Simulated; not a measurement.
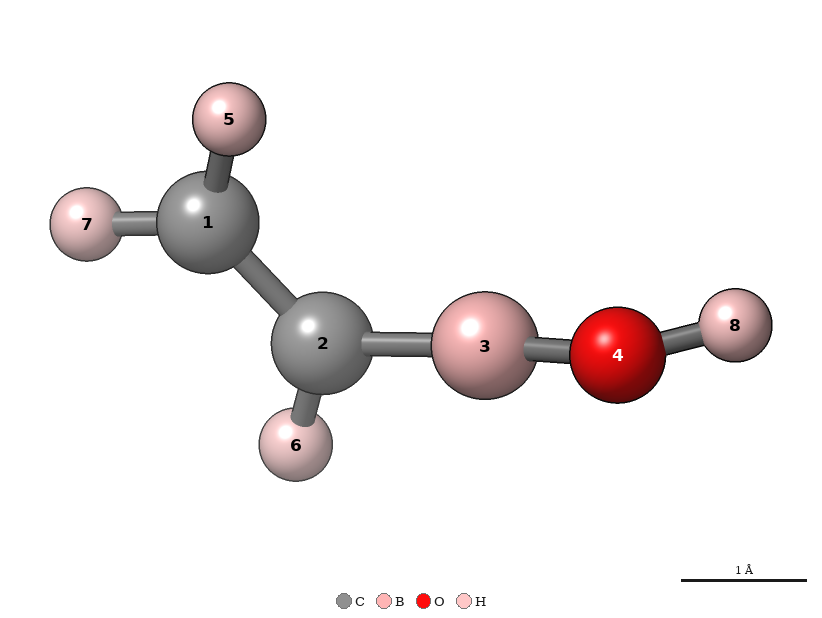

Orthographic view. Atoms fade into the background with distance from the viewer. State: charge +1, singlet. The computed structure is the end point of a PBE-D4/def2-SVP optimisation. No frequency run is at hand to confirm it as a minimum.

Give the geometry as a Z-matrix, atoms in numerical order, with these reference atoms: 2 to 1; 3 to 2, 1; 4 to 3, 1, 2; 5 to 1, 2, 3; 6 to 2, 1, 5; 7 to 1, 5, 2; 8 to 4, 3, 6.

```
C  
C    1   1.364
B    2   1.479   1   121.6
O    3   1.258   1   151.9   2  -169.8
H    1   1.103   2   123.0   3     0.8
H    2   1.107   1   120.6   5   180.0
H    1   1.103   5   116.6   2   179.8
H    4   0.978   3   142.6   6    95.6
```

Timing: the run behind this (8 atoms in its input) took 19 s of wall time on 2 threads of Intel Xeon 6975P-C. The host was shared, so the time is rough. The program was a development build.
